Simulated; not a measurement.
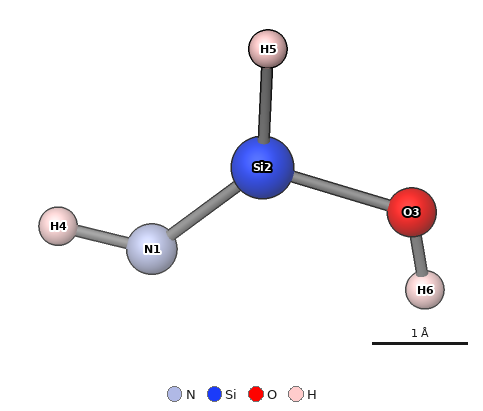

The input geometry (ball-and-stick view, seen at a tilt; atoms are numbered from 1 in the order of the input). Bond lengths as drawn: H–N 1.02 Å, H–O 0.97 Å, H–Si 1.48 Å, N–Si 1.59 Å and O–Si 1.65 Å.

# SiNH$_{3}$O: single-point calculation

The run: single-point calculation of SiNH$_{3}$O. Method and program: CCSD(T)/def2-SVP, RHF.

The geometry was optimised with B3LYP/def2-SVP.

**What the program printed**
```
Functional definition: HF
  name "HF"
  exchange = exact_x
  correlation = 0
these checks for a lower state are left out or cut short: cluster_reference, increment
594 factors; integrals over basis functions are off by at most 9.0e-4 eV
mean field evaluation 1: about -11418.6865 eV, gradient 4.6e1 eV
mean field evaluation 2: about -11418.6874 eV, gradient 4.6e1 eV
mean field evaluation 4: about -11423.1840 eV, gradient 3.5e0 eV
mean field evaluation 8: about -11423.2287 eV, gradient 3.6e-1 eV
mean field -11423.23025236 eV, -419.7959688306 hartree, gradient 1.9e-6 eV, S^2 0.000000; 0 other end points of the search recorded, 0 dependent functions left out
7 core orbitals not correlated: weight in the atoms' cores, before any rotation towards them, 1.000 or more for the frozen orbitals, at most 0.000 for the correlated occupied ones
reference -11423.23025236 eV, -419.7959688306 hartree; 9, 9 occupied and 45, 45 virtual orbitals, 594 factors
second order -12.31532089 eV of doubles, -0.00000000 eV of singles
cycle   1  -12.39040345 eV  change   -7.5e-2 eV  update   1.0e-1
cycle   2  -12.74194266 eV  change   -3.5e-1 eV  update   3.2e-2
cycle   3  -12.85904612 eV  change   -1.2e-1 eV  update   1.9e-2
cycle   4  -12.85018583 eV  change    8.9e-3 eV  update   4.3e-3
cycle   5  -12.84901982 eV  change    1.2e-3 eV  update   1.8e-3
cycle   6  -12.84918650 eV  change   -1.7e-4 eV  update   4.9e-4
cycle   7  -12.84900106 eV  change    1.9e-4 eV  update   2.0e-4
cycle   8  -12.84900089 eV  change    1.7e-7 eV  update   7.4e-5
cycle   9  -12.84901025 eV  change   -9.4e-6 eV  update   3.0e-5
cycle  10  -12.84900196 eV  change    8.3e-6 eV  update   9.5e-6
perturbative correction -0.38520710 eV, -0.0141560997 hartree
Total energy: -11436.46446142 eV, -420.2823170430 hartree
Checks for a lower state left out: cluster_reference, increment
```

This output came from the following input.

**Input**
```yaml
crystal:
  periodic: [false, false, false]
  atoms:
    - {symbol: N, position_ang: [-0.378359, 1.054041, -0.880388]}
    - {symbol: Si, position_ang: [0.104608, 0.232092, 0.396373]}
    - {symbol: O, position_ang: [1.418411, -0.755780, 0.308003]}
    - {symbol: H, position_ang: [-1.180505, 1.678292, -0.886662]}
    - {symbol: H, position_ang: [-0.361298, 0.103071, 1.796456]}
    - {symbol: H, position_ang: [1.848443, -0.785716, -0.558483]}
basis:
  gaussian:
    orbitals: def2-SVP
correlation:
  method: ccsd_t
  frozen_orbitals: {H: 0, "N": 1, O: 1, Si: 5}
scf:
  omitted_lower_state_checks: [cluster_reference, increment]
```

Command:
```bash
dft run run.yaml --threads 1 --pin off --max-ram 3480MiB --events-out events.jsonl --progress --plain --runs-dir runs
```

**Summary**

| quantity | value |
| --- | --- |
| outcome | converged |
| total energy | −420.282317 hartree |
| SCF energy | −419.795969 hartree |
| MP2 energy | −420.248549 hartree |
| CCSD energy | −420.268161 hartree |
| correlation energy | −0.486348 hartree |
| (T) correction | −0.014156 hartree |
| basis functions | 61 |
| T1 diagnostic | 0.018 |
| SCF solution under orbital rotations | stable |
| hardware | 1 thread of Intel Xeon (Granite Rapids), 32 GiB of memory available, shared host |
| wall time | 0.78 s |
| peak memory | 0.14 GiB |
